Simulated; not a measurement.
# Co/BN/Ni, plane by plane

A film of BN between Co and Ni, with empty space beyond the electrodes. The atoms were relaxed with PBE.

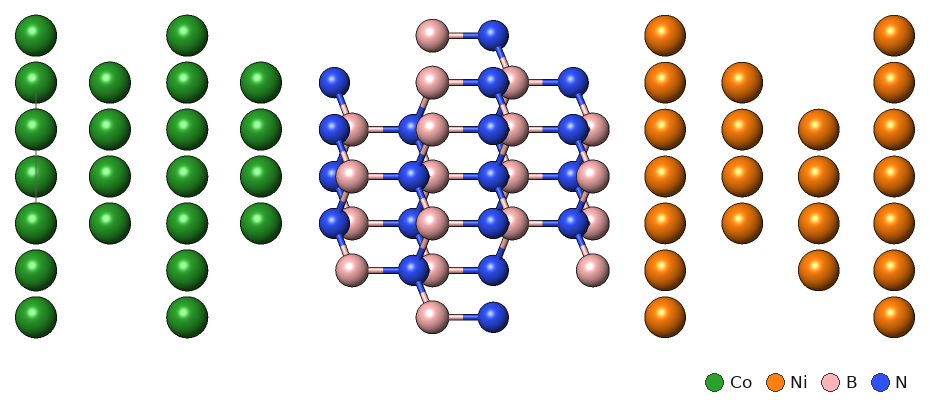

BN has the zinc-blende structure here. Left to right the picture shows four planes of Co, eight planes that each hold B or N, and four planes of Ni. From its first to its last plane the BN film measures 6.85 Å. Next to it the electrodes' nearest planes stand 1.95 Å away on the left and 1.92 Å on the right. To share one net in the plane, the materials are stretched (+) or compressed (−) along the interface: BN by −3.0 %.

```
plane  atoms  distance to the next (Å)
    1   1 Co                      1.96
    2   1 Co                      2.05
    3   1 Co                      1.96
    4   1 Co                      1.95
    5    1 N                      0.47
    6    1 B                      1.63
    7    1 N                      0.50
    8    1 B                      1.61
    9    1 N                      0.50
   10    1 B                      1.62
   11    1 N                      0.52
   12    1 B                      1.92
   13   1 Ni                      2.05
   14   1 Ni                      2.03
   15   1 Ni                      2.00
   16   1 Ni
```

Measured cost: 3.4 min on 4 threads of Arm Neoverse V1, shared host (relaxation of atoms, PBE, spin-polarised, CoNiBN, 16 atoms, k-mesh 12×12×1, cutoff 420 eV).
